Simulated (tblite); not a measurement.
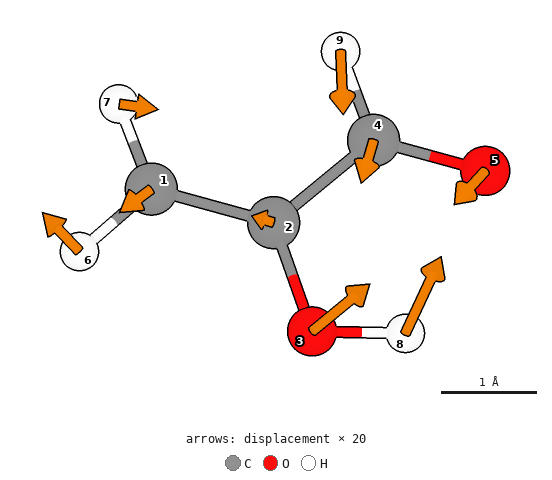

This is a relaxation of C$_{3}$H$_{4}$O$_{2}$. The starting structure is drawn; orange arrows show the displacements, 20 times their true length. The two geometries are superimposed by the best rigid fit.

A ball-and-stick model, seen at a tilt.

These are results of tblite 0.8.0, GFN2-xTB geometry optimisation, gas phase, not measurements. 

**Describe the change and its energy.**

The largest move after the best rigid fit is that of H8, 0.051 Å. By element the largest moves are H 0.051 Å, O 0.044 Å, C 0.026 Å. Among the contacts that change: C1–H6 1.097 → 1.075 Å, C4–H9 1.117 → 1.101 Å, C2–C4 1.490 → 1.474 Å, C2–O3 1.361 → 1.349 Å. Among the angles between lasting bonds that change: O3–C2–C4 117.5° → 114.4°, C2–C1–H7 123.5° → 120.6°, C2–C1–H6 118.9° → 121.2°. After 16 geometry steps the energy has fallen by 1.15 kcal/mol. Cost: 0.06 s on 1 thread of Arm Neoverse V1, with other jobs on the host.
